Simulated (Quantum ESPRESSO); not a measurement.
# LaSb: infrared lines

LaSb in the cubic space group F4̄3m; a = 7.279 Å. Zone-centre modes computed with PBE in Quantum ESPRESSO (a plane-wave cutoff of 544 eV and 6 × 6 × 6 k-points), at the computed lattice constants. Each line is drawn with a width of 4 cm⁻¹, chosen for the plot; the lines are those of transverse modes, and the longitudinal ones of polar modes lie higher.

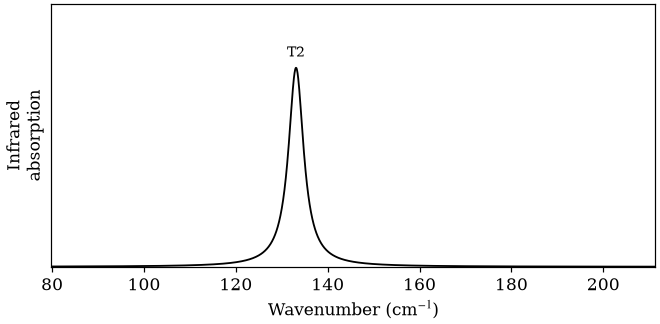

With two atoms in the primitive cell there are 3 optical modes. The two transverse ones lie at 133.1 cm⁻¹; the longitudinal one is lifted by its electric field.

The structure was drawn up for calculations; no measured crystal of this kind stands behind it.

Measured cost of this study's runs, whether or not they are used above (PBE, LaSb, 2 atoms, k-mesh 6×6×6, cutoff 40 Ry), on shared hosts:

| program | run | hardware | wall time |
| --- | --- | --- | --- |
| Quantum ESPRESSO's pw.x | SCF | 4 MPI ranks of AMD EPYC 7R13 (Zen 3) | 10 s |
| Quantum ESPRESSO's ph.x | phonons by linear response | 4 MPI ranks of AMD EPYC 7R13 (Zen 3) | 1.7 min |
| Quantum ESPRESSO's dynmat.x | zone-centre modes, IR and Raman | 1 thread of AMD EPYC 7R13 (Zen 3) | 0.59 s |

Each time is that of one step. Some steps read the files of earlier runs, which need not all be listed here.

[This study's Quantum ESPRESSO runs used version 7.5.]
